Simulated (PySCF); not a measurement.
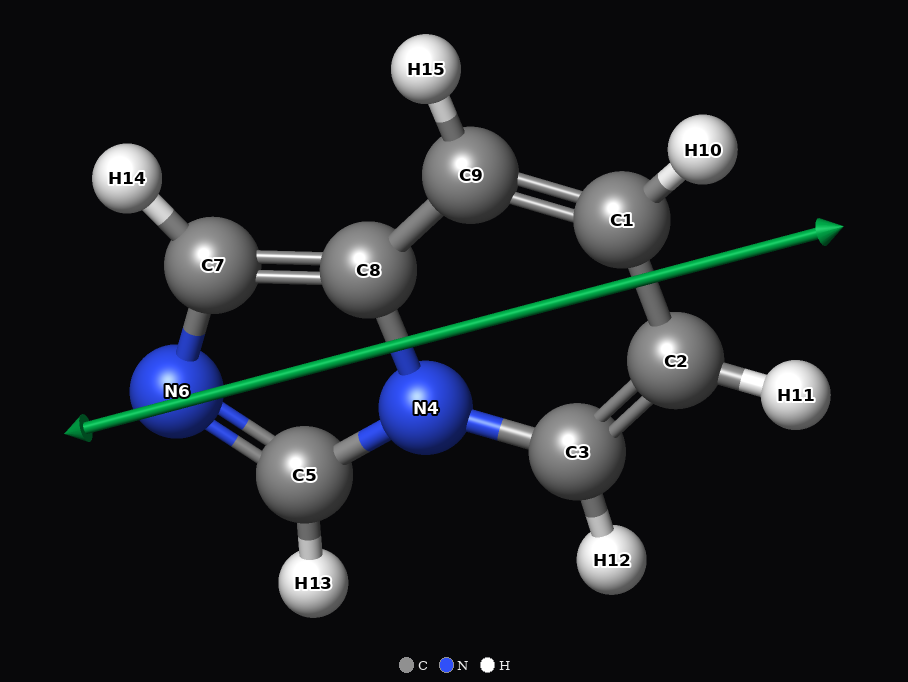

The double arrow shows the direction of the transition dipole to excited singlet state 2 (its length means nothing). The computed structure is the end point of a GFN2-xTB optimisation. No frequency run is at hand to confirm it as a minimum. Properties computed with TDDFT CAM-B3LYP/def2-SVPD, vertical, gas phase, core orbitals frozen in the response (PySCF 2.14.0).

How is the transition polarised?

In the molecular plane, close to the long direction C1···N6.

Give its energy, strength and character.

5.07 eV (245 nm), oscillator strength 0.098, mainly HOMO → LUMO+1 (weight 0.72); transition dipole 2.26 D.

The TDDFT CAM-B3LYP/def2-SVPD run behind this (15 atoms in its input) took 88 s of wall time on one thread (processor not recorded).
